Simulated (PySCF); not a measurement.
Frequency calculation of AcOCl

The run: frequency calculation of AcOCl. Method and program: RKS-based B3LYP, Ac Stuttgart RSC 1997 with ECP60, O def2-SVP, Cl def2-SVP; non-relativistic Hamiltonian with a scalar-relativistic core potential; density fitting (PySCF 2.14.0).

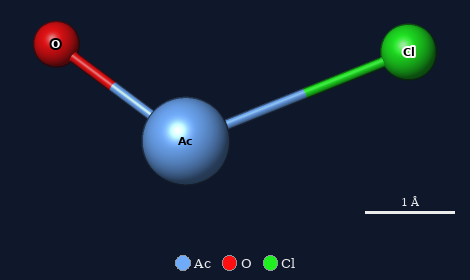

*The structure (ball-and-stick view, seen at a tilt). Sticks mark near contacts.*

Bond lengths as drawn: Ac–Cl 2.75 Å and Ac–O 1.97 Å.

The input
```python
from pyscf import gto, scf, dft
mol = gto.M(atom='''
Ac    -0.194817     0.000000    -0.249298
O     -1.855759     0.000000     0.803431
Cl     2.111173     0.000000     1.246891''',
    basis={'Ac': 'Stuttgart RSC 1997', 'O': 'def2-SVP', 'Cl': 'def2-SVP'},
    ecp={'Ac': 'Stuttgart RSC 1997'},
    charge=0, spin=0)
mf = dft.RKS(mol, xc='B3LYP')
mf.grids.atom_grid = (75, 302)
mf.grids.prune = None
aux = {'Ac': 'AutoAux', 'O': 'def2-universal-JKFIT', 'Cl': 'def2-universal-JKFIT'}  # AutoAux: made from the orbital basis by basis_set_exchange (get_aux=1)
mf = mf.density_fit(auxbasis=aux)
mf.conv_tol = 1e-09
mf.diis_space = 10
mf.max_cycle = 60
mf.verbose = 4
mf.kernel()
```

The script is an equivalent of the set-up of the self-consistent field. The run itself was carried out by a driver, which started from the orbitals of the step before it where there was one and computed the further properties.

Command:
```bash
OMP_NUM_THREADS=2 python axn.py task.json out
```

Output
```
init E= -911.059737421314
  HOMO = -0.233212474161865  LUMO = -0.0974489003852153  gap/eV = 3.69432
cycle= 1 E= -911.059737421313  delta_E= 4.55e-13  |g|= 3.11e-06  |ddm|= 6.18e-06
  HOMO = -0.233213202086692  LUMO = -0.0974486993900969  gap/eV = 3.69434
Extra cycle  E= -911.059737421299  delta_E= 1.46e-11  |g|= 8.11e-06  |ddm|= 1.05e-05
converged SCF energy = -911.059737421299
```

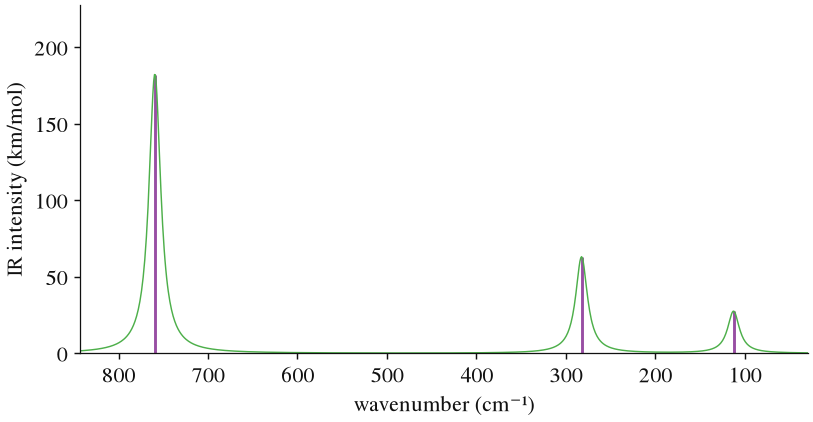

*Harmonic infrared spectrum, unscaled: sticks (degenerate modes added up, dark ones marked on the axis) with a Lorentzian envelope of 16 cm⁻¹ full width, scaled to the tallest stick.*

3 modes from 113 to 759 cm⁻¹, none imaginary. The strongest line is at 759 cm⁻¹ (182 km/mol). All modes, in cm⁻¹ (km/mol): 113 (27), 283 (63), 759 (182).

Summary

```csv
quantity,value
outcome,converged
total energy,−911.059737 hartree
HOMO,−6.35 eV
LUMO,−2.65 eV
zero-point energy,0.002630 hartree
dipole moment,8.07 D
"wavenumbers, lowest and highest",113 and 759 cm⁻¹
hardware,"2 threads of Arm Neoverse V2, 24 GiB of memory available, shared host"
wall time,96 s (CPU time 2.9 min)
peak memory,1.5 GiB
```
